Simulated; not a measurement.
# LaZn5 (P6/mmm): melt, quench and glass, part 3 of 4

Aim: pack the atoms of LaZn5 (P6/mmm) at random at 1.15 times the crystal's volume, melt them at 2040 K, quench, and relax to a glass.

DFT PBE, scalar-relativistic, plane waves, PAW. The steps go on from the part before.

## 13. Relaxing the quenched cell, volume free

Input file input.yaml:

```yaml
crystal:
  lattice:
    - [7.2533891756, 0.0, 0.0]
    - [0.0, 7.2533891756, 0.0]
    - [0.0, 0.0, 7.2533891756]
  atoms:
    - { symbol: La, position: [0.8780401192, 0.4659337505, 0.1516276915] }
    - { symbol: La, position: [0.8563135932, 0.48281574, 0.6930332668] }
    - { symbol: La, position: [0.5023875845, 0.0846124774, 0.6074778473] }
    - { symbol: Zn, position: [0.4391828208, 0.7744487714, 0.2800730486] }
    - { symbol: Zn, position: [0.7817266663, 0.8060831017, 0.415181649] }
    - { symbol: Zn, position: [0.1290196142, 0.7713469729, 0.4104615664] }
    - { symbol: Zn, position: [0.3523011649, 0.641932277, 0.671815014] }
    - { symbol: Zn, position: [0.7777049811, 0.9991726366, 0.0167127751] }
    - { symbol: Zn, position: [0.154662975, 0.0653978215, 0.2069224819] }
    - { symbol: Zn, position: [0.5970586299, 0.7160362836, 0.9221839201] }
    - { symbol: Zn, position: [0.3502642874, 0.4584783595, 0.0086608154] }
    - { symbol: Zn, position: [0.1384556971, 0.7467755184, 0.9488530294] }
    - { symbol: Zn, position: [0.1470887201, 0.234175111, 0.8712336524] }
    - { symbol: Zn, position: [0.1904708485, 0.3407581079, 0.4637869966] }
    - { symbol: Zn, position: [0.5110050105, 0.4494486772, 0.3743352692] }
    - { symbol: Zn, position: [0.9925175788, 0.9752552092, 0.7293854384] }
    - { symbol: Zn, position: [0.8974913302, 0.1309721083, 0.3818444468] }
    - { symbol: Zn, position: [0.4034647388, 0.0009749697, 0.0009423264] }
basis:
  ecutwfc: 420
kpoints:
  mp_grid: { grid: [1, 1, 1] }
hamiltonian:
  xc: pbe
scf:
  occupations: { method: gaussian, width: 0.05 }
output:
  forces: true
  stress: true
  eigenvalues: true
relax:
  adjacent_minimum: "off"
  f_tol: 0.05
  max_steps: 45
  cell: { stress_tol: 0.3, fix: [shape] }
```

Run with:

```
dft run input.yaml --threads 8 --pin off --max-ram 14336MiB --backend cpu --events-out ev --progress --plain --runs-dir out
```

The program printed, shortened:

```text
Warning: RAYON_NUM_THREADS=8 ignored (pool sized by the plan → 8); use --threads N
[...]
Pseudopotentials: kind: paw
Pseudopotential: La, paw, valence charge 11, recommended cutoff 420 eV (normal), La.paw
Pseudopotential: Zn, paw, valence charge 12, recommended cutoff 420 eV (normal), Zn.paw
Functional definition: PBE
[...]
Crystal: 18 atoms, lattice volume = 381.613 Å³
[...]
relax step   8: F+E_penalty+E_count = -68543.24373482 eV  Δ(F+E_penalty+E_count) = -1.129e-1 eV  max|allowed force component| = 2.414e-1 eV/Å  Δτ_max = 0.1955 Å  P = +0.011 GPa  Ω = 342.792 Å³  energy of the carried Pulay correction = +1.500e-2 eV  fix = [alpha, beta, gamma, b/a, c/a]  [...]
relax step   9: F+E_penalty+E_count = -68543.32799556 eV  Δ(F+E_penalty+E_count) = -8.426e-2 eV  max|allowed force component| = 1.541e-1 eV/Å  Δτ_max = 0.2000 Å  P = +0.046 GPa  Ω = 341.895 Å³  energy of the carried Pulay correction = +1.537e-2 eV  fix = [alpha, beta, gamma, b/a, c/a]  [...]
```

## 14. The output, continued: the quenched cell relaxed, volume free

Output, continued:

```text
relax step  10: F+E_penalty+E_count = -68543.39570525 eV  Δ(F+E_penalty+E_count) = -6.771e-2 eV  max|allowed force component| = 1.550e-1 eV/Å  Δτ_max = 0.2000 Å  P = +0.433 GPa  Ω = 338.739 Å³  energy of the carried Pulay correction = +1.666e-2 eV  fix = [alpha, beta, gamma, b/a, c/a]  reactions: b/a +0.384, c/a -0.335 GPa; alpha +0.002, beta +0.022, gamma +3.888 GPa/rad  (8 SCF iters, dr2 threshold 1.48e-6 eV, accepted)
relax step  11: F+E_penalty+E_count = -68543.41447665 eV  Δ(F+E_penalty+E_count) = -1.877e-2 eV  max|allowed force component| = 1.257e-1 eV/Å  Δτ_max = 0.1291 Å  P = -0.044 GPa  Ω = 341.496 Å³  energy of the carried Pulay correction = +1.553e-2 eV  fix = [alpha, beta, gamma, b/a, c/a]  reactions: b/a +0.549, c/a -0.612 GPa; alpha -0.325, beta -0.197, gamma +3.755 GPa/rad  (8 SCF iters, dr2 threshold 1.50e-6 eV, accepted)
relax step  12: F+E_penalty+E_count = -68543.42401903 eV  Δ(F+E_penalty+E_count) = -9.542e-3 eV  max|allowed force component| = 9.668e-2 eV/Å  Δτ_max = 0.0861 Å  P = -0.120 GPa  Ω = 341.763 Å³  energy of the carried Pulay correction = +1.542e-2 eV  fix = [alpha, beta, gamma, b/a, c/a]  reactions: b/a +0.456, c/a -0.475 GPa; alpha -0.391, beta -0.280, gamma +3.800 GPa/rad  (7 SCF iters, dr2 threshold 9.87e-7 eV, accepted)
relax step  13: F+E_penalty+E_count = -68543.41245785 eV  Δ(F+E_penalty+E_count) = +1.156e-2 eV  max|allowed force component| = 2.621e-1 eV/Å  Δτ_max = 0.2000 Å  P = +0.268 GPa  Ω = 340.204 Å³  energy of the carried Pulay correction = +1.606e-2 eV  fix = [alpha, beta, gamma, b/a, c/a]  (9 SCF iters, dr2 threshold 5.84e-7 eV, rejected (line search))
relax step  14: F+E_penalty+E_count = -68543.43132634 eV  Δ(F+E_penalty+E_count) = -7.307e-3 eV  max|allowed force component| = 8.687e-2 eV/Å  Δτ_max = 0.0868 Å  P = -0.014 GPa  Ω = 341.254 Å³  energy of the carried Pulay correction = +1.563e-2 eV  fix = [alpha, beta, gamma, b/a, c/a]  reactions: b/a +0.391, c/a -0.498 GPa; alpha -0.473, beta -0.478, gamma +3.770 GPa/rad  (10 SCF iters, accepted)
relax step  15: F+E_penalty+E_count = -68543.43248910 eV  Δ(F+E_penalty+E_count) = -1.163e-3 eV  max|allowed force component| = 3.544e-2 eV/Å  Δτ_max = 0.0545 Å  P = +0.040 GPa  Ω = 340.985 Å³  energy of the carried Pulay correction = +1.574e-2 eV  fix = [alpha, beta, gamma, b/a, c/a]  reactions: b/a +0.308, c/a -0.484 GPa; alpha -0.496, beta -0.539, gamma +3.778 GPa/rad  (7 SCF iters, dr2 threshold 4.72e-7 eV, accepted)
Basis set: ecut = 420 eV, 6667 PW (Γ), exchange–correlation on 96×96×96 points (8 copies of the dense FFT grid, shifted against one another)
Initial wavefunctions: pseudopotential atomic-orbital guess (no wavefunctions were taken with the density)
iter 1 solved again at ethr=3.97e-7 eV; its pass at ethr=3.10e-3 eV (dr2=8.45e-4 eV) is discarded
SCF iter   1: F=—  HF=-68543.418668 eV  |F-HF|=—  |Δ(HF+E_count)|=         —  Δρ=1.58e-4  dr2=2.57e-5  ethr=3.97e-7  ⟨swp⟩=3.0  Hψ=800  notcnv=0
preconditioner: auto → Resta (q_TF=auto, 2.523 Å⁻¹)  ε∞=11.9  [insulator: Δε(μ)=0.534 eV  Ē_g=8.760 eV  σ=0.050 eV  W_gap=0.50  n_scr=80 (ndim 8)  ℏωp=28.9 eV  f_vac=0.000  D(μ)=22.57/eV (n_scr^D=250)  ε∞_Penn≈11.9]
SCF iter   2: F=—  HF=-68543.418673 eV  |F-HF|=—  |Δ(HF+E_count)|=   5.02e-6  Δρ=2.83e-4  dr2=1.42e-4  ethr=1.21e-8  ⟨swp⟩=2.0  Hψ=223  notcnv=0
SCF iter   3: F=—  HF=-68543.418662 eV  |F-HF|=—  |Δ(HF+E_count)|=   1.05e-5  Δρ=4.38e-5  dr2=2.72e-6  ethr=1.21e-8  ⟨swp⟩=2.0  Hψ=223  notcnv=0
SCF iter   4: F=—  HF=-68543.418651 eV  |F-HF|=—  |Δ(HF+E_count)|=   1.16e-5  Δρ=1.13e-5  dr2=1.31e-7  ethr=1.28e-9  ⟨swp⟩=2.0  Hψ=223  notcnv=0
SCF iter   5: F=—  HF=-68543.418652 eV  |F-HF|=—  |Δ(HF+E_count)|=   1.06e-6  Δρ=8.53e-6  dr2=1.39e-7  ethr=6.14e-11  ⟨swp⟩=3.0  Hψ=310  notcnv=0
SCF iter   6: F=-68543.418652 eV  HF=-68543.418652 eV  |F-HF|=1.00e-8  |Δ(HF+E_count)|=   7.52e-8  Δρ=2.07e-6  dr2=4.65e-9  ethr=3.04e-12  ⟨swp⟩=3.0  Hψ=567  notcnv=0
SCF 16 converged in 6 iterations: F = -68543.418652 eV  dr2 = 4.65e-9
relax step  16: F+E_penalty+E_count = -68543.41865180 eV  Δ(F+E_penalty+E_count) = +1.384e-2 eV  max|allowed force component| = 3.531e-2 eV/Å  Δτ_max = 0.0000 Å  P = +0.029 GPa  Ω = 340.985 Å³  fix = [alpha, beta, gamma, b/a, c/a]  reactions: b/a +0.308, c/a -0.484 GPa; alpha -0.496, beta -0.538, gamma +3.778 GPa/rad  stress off target by 2.86e-2 GPa on what of the cell is left free  SCF on the basis re-selected at this cell (its energy is not comparable with the rows above)  (6 SCF iters)
basis re-selected at this cell: Δ(F+E_penalty+E_count) = +1.384e-2 eV, ΔP = -0.011 GPa vs the last step (what re-selecting the basis moved, of the pressure what is left beyond the Pulay correction that the steps carried, after the strain that the cell walked since its last selection, with what the two solves' SCF thresholds leave and, on support functions, any second-order correction that the steps lacked; it is no measure of the basis error at this ecutwfc). The dense FFT grid was sized anew with the basis: this SCF ran on 48×48×48 points, the steps before it on 50×50×50, so part of this shift can come from that change (see relax.cell in the input reference). This SCF's stress stands 2.86e-2 GPa from its target on what of the cell is left free (relax.cell.stress_tol is 3.00e-1 GPa) and its largest allowed force component is 3.53e-2 eV/Å (relax.f_tol is 5.00e-2 eV/Å): within both
SCF converged after 6 iterations
Free energy (F): -68543.418652 eV
Harris-Foulkes:  -68543.418652 eV  (|F-HF|=1.00e-8)
Internal energy: -68543.390442 eV  (E = F + TS)
E sigma→0 (E₀):  -68543.404547 eV
Entropy (-TS):   -0.028209 eV (-1.567 meV/atom)
Fermi energy:    10.498282 eV
--- Per-component energies (eV) ---
  E_band       = 573.710464
  E_kinetic    = 2540.094633
  E_local      = -27347.192938  (includes V_loc(G=0)·N_el)
  E_nonlocal   = 9428.770090
  E_hartree    = 11614.808860
  E_xc         = -2488.220548
  E_vxc        = -1237.238239  (∫ρ·V_xc dr)
  E_paw        = -43605.467823  (= ΣΔE_a)
  E_vpaw       = -6040.333158  (= ΣTr[D̂ρ^β])
  E_aug_tail   = -0.005402  (compensation charges beyond the density's cutoff)
  E_ewald      = -18686.177314
  E_smearing   = -0.028209  (= −TS)
  E_closure    = -0.000000  (closes the sum)
  Σ components = -68543.418652   (vs F -68543.418652, Δ=0.00e0)
--- Forces (eV/Å), atoms counted from 1 ---
  atom   1  La    -0.01277115    -0.00427047    -0.03530537
  atom   2  La    -0.00613347     0.00499565     0.02568575
  atom   3  La     0.00931728    -0.00055403     0.01507458
  atom   4  Zn    -0.00329536    -0.01396961     0.00258024
  atom   5  Zn     0.00424631    -0.01227927    -0.00394035
  atom   6  Zn    -0.00723729     0.01303689     0.00788744
  atom   7  Zn     0.01211131    -0.00324775     0.00247573
  atom   8  Zn     0.01142549    -0.00678657    -0.02138491
  atom   9  Zn    -0.00038565     0.00679656    -0.02453605
  atom  10  Zn     0.00671154    -0.00361170     0.00790300
  atom  11  Zn     0.00783733     0.00120644    -0.00282938
  atom  12  Zn    -0.02331120     0.01718423    -0.00481470
  atom  13  Zn    -0.01542025    -0.00966522    -0.00586775
  atom  14  Zn     0.00857658    -0.01108127     0.00914338
  atom  15  Zn     0.01050288     0.01668999    -0.00109774
  atom  16  Zn     0.01340177    -0.00880700     0.02974435
  atom  17  Zn    -0.01193754    -0.00193552    -0.00078359
  atom  18  Zn    -0.00362807     0.01627949     0.00006277
  max |Σ_I F_I| component: 1.92e-5 eV/Å
--- Stress (GPa, compression-positive) ---
        0.205128      -3.778335       0.538489
       -3.778335       0.336479       0.495880
        0.538489       0.495880      -0.455888
  P = ⅓ Tr σ = 0.0286 GPa (0.286 kbar)
--- Band table (eV) ---
  k-point 0: bands = ["-22.4177", "-22.2299", "-21.8796", "-6.6235", "-6.2413", "-6.1479", "-6.1446", "-6.0754", "-5.9924", "-5.7187", "-5.6819", "-5.0049", "1.6239", "2.7360", "2.7396", "2.8222", "2.8510", "2.8542", "2.9088", "2.9205", "2.9429", "2.9892", "2.9909", "3.0025", "3.0241", "3.0377", "3.0409", "3.1203", "3.1253", "3.1376", "3.1446", "3.1480", "3.2152", "3.2433", "3.2639", "3.2710", "3.3021", "3.3191", "3.3240", "3.3485", "3.3797", "3.3895", "3.3951", "3.4016", "3.4082", "3.4404", "3.4438", "3.4675", "3.4761", "3.4846", "3.5250", "3.5399", "3.5689", "3.5719", "3.5747", "3.5946", "3.6177", "3.6284", "3.6448", "3.6579", "3.6729", "3.7006", "3.7274", "3.7303", "3.7428", "3.7586", "3.7848", "3.7960", "3.8073", "3.8249", "3.8278", "3.8844", "3.8941", "3.8976", "3.9102", "3.9153", "3.9358", "3.9463", "3.9554", "3.9691", "3.9868", "4.0090", "4.0363", "4.0465", "4.0584", "4.0922", "4.1249", "4.1788", "4.4558", "5.1854", "5.4584", "5.5367", "6.0953", "6.9198", "7.1550", "7.3888", "7.6616", "7.7581", "8.0759", "8.7268", "9.1364", "9.2863", "9.5694", "9.6590", "9.6654", "10.1577", "10.4983", "11.0327", "11.5729", "11.8625", "11.9485", "11.9761", "12.1251", "12.1276", "12.1830", "12.1875", "12.2104", "12.2223", "12.3010", "12.3081", "12.3270", "12.4064", "12.4216", "12.4240", "12.6231", "12.6264", "12.7112", "12.7489"]
--- Relaxed structure (15 steps of the walk, 14 accepted, 1 SCFs on fresh bases) ---
  F+E_penalty+E_count = -68543.41865180 eV   max|allowed force component| = 3.531e-2 eV/Å   (the final SCF, on the basis selected at the relaxed cell)
  cell:  # Å, volume = 340.9853 Å³
    - [6.986267958482672, 7.798928950799091e-112, -1.8274643006812719e-112]
    - [7.798928950799091e-112, 6.986267958482672, -1.1601850274484745e-112]
    - [-1.8274643006812719e-112, -1.1601850274484745e-112, 6.986267958482672]
  atoms:
    - { symbol: La, position: [0.8675745356528904, 0.48209908176269717, 0.13886681300436693] }
    - { symbol: La, position: [0.843630568878083, 0.45697431682022494, 0.6856076021637448] }
    - { symbol: La, position: [0.44595633368673404, 0.06157984195657469, 0.6176337721136615] }
    - { symbol: Zn, position: [0.4396370085148098, 0.7926375906983147, 0.20937729888965464] }
    - { symbol: Zn, position: [0.7337967654072127, 0.7864161695193761, 0.4153621119215758] }
    - { symbol: Zn, position: [0.13311755785779358, 0.7460817715398853, 0.4072345261790459] }
    - { symbol: Zn, position: [0.31364553653192284, 0.567036525466489, 0.69300149388494] }
    - { symbol: Zn, position: [0.8500617158416394, 0.9614797795828475, 0.04733442528663511] }
    - { symbol: Zn, position: [0.1798902739066639, 0.05133490130519419, 0.21160757014168366] }
    - { symbol: Zn, position: [0.5916539675986562, 0.7504468194864351, 0.8879972616613798] }
    - { symbol: Zn, position: [0.34875253453017846, 0.4632270878968196, 0.04532854873320452] }
    - { symbol: Zn, position: [0.1684153337888691, 0.7815644612908483, 0.9381269745246164] }
    - { symbol: Zn, position: [0.1355768793581661, 0.20455557648795136, 0.890984177311711] }
    - { symbol: Zn, position: [0.17190768474856202, 0.34920689230956453, 0.4132709731052179] }
    - { symbol: Zn, position: [0.5052686243244993, 0.48242024127199495, 0.3893609948191998] }
    - { symbol: Zn, position: [0.9519882807685138, 0.9278850117543882, 0.6935169912084953] }
    - { symbol: Zn, position: [0.8701409964837978, 0.11932844896030746, 0.38941984294650334] }
    - { symbol: Zn, position: [0.5481417626210086, 0.16034337569008716, 0.0804998574043639] }
```

Run time: 20 s. Hardware: 8 threads of Arm Neoverse V1, shared host; peak memory 0.55 GiB.

Step by step:

```csv
step,energy from step 1 (eV/cell),largest force component (eV/Å),pressure (GPa),volume (Å³)
1,0.0000,0.9321,-2.28,381.61
2,-0.7217,0.7487,1.00,353.52
3,-1.0287,0.8125,0.92,349.58
4,-1.2620,0.2960,0.08,351.35
5,-1.4309,0.2808,-0.11,349.33
6,-1.5901,0.2854,-0.10,346.74
7,-1.7225,0.2783,-0.07,344.49
8,-1.8354,0.2414,0.01,342.79
9,-1.9196,0.1541,0.05,341.90
10,-1.9874,0.1550,0.43,338.74
11,-2.0061,0.1257,-0.04,341.50
12,-2.0157,0.0967,-0.12,341.76
13x,-2.0041,0.2621,0.27,340.20
14,-2.0230,0.0869,-0.01,341.25
15,-2.0241,0.0354,0.04,340.99
16,-2.0103,0.0353,0.03,340.99
```

Step 1 is the start. Step 16 repeats the geometry before on a plane-wave basis chosen anew for that cell, so the energy can jump there without any move; the table keeps such jumps. 1 step was tried and not accepted (marked x).

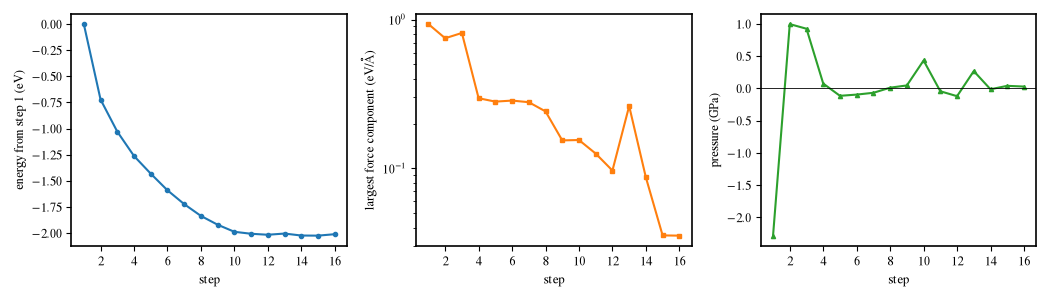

Energy, largest force and pressure along the relaxation.

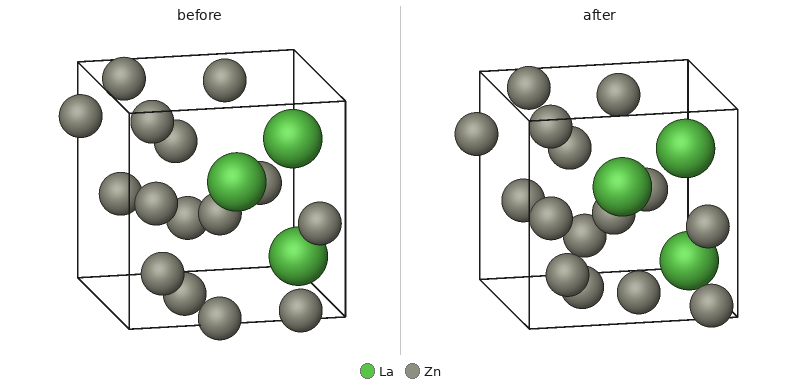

The structure before (left) and after (right), drawn at the same scale. Each atom of the cell is drawn once.

| input's cell | before | after | change |
| --- | --- | --- | --- |
| a (Å) | 7.253 | 6.986 | -3.7 % |
| b (Å) | 7.253 | 6.986 | -3.7 % |
| c (Å) | 7.253 | 6.986 | -3.7 % |
| volume (Å³/atom) | 21.20 | 18.94 | -10.6 % |

The atom that moved most is Zn18, by 1.60 Å, apart from the change of the cell.

(Continued in part 4 of 4.)
